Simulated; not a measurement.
# Relaxation around S on the N site in BN

S on the N site in BN, a crystal with space group F4̄3m: charge state +1, in a supercell of 128 atoms. The atoms were relaxed with r²SCAN.

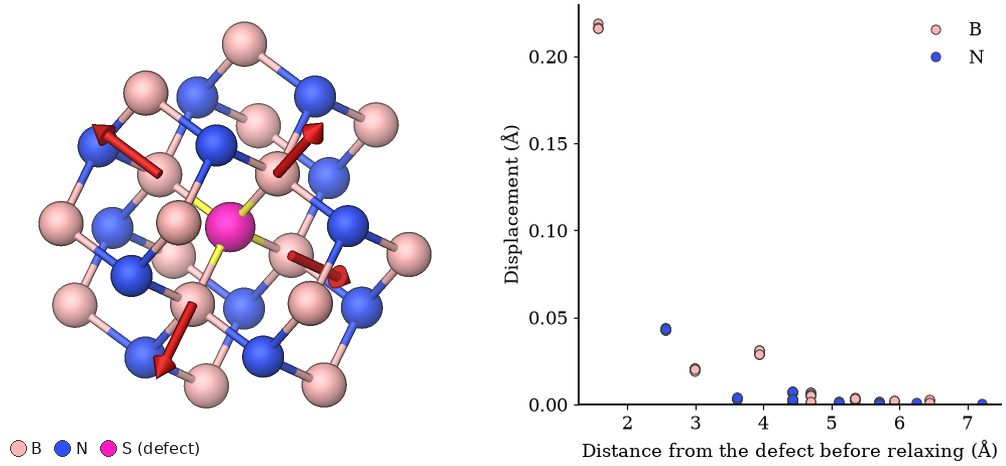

Left: the surroundings of the defect before relaxing, with arrows 7 times as long as the displacements. Right: how far each other atom moves.

The nearest neighbours of the S atom are four B. Their distance from it grows from 1.56 to 1.78 Å on average. The largest displacement of another atom is 0.22 Å; beyond 5.1 Å, half the shortest distance between a defect and its periodic image, no atom moves by more than 0.01 Å.

Cost of the run (relaxation of atoms, r2SCAN, B64SN63, 128 atoms, charge +1, k-mesh 1×1×1, cutoff 500 eV): 1.9 min of wall time on 8 threads of Arm Neoverse V2, shared host.
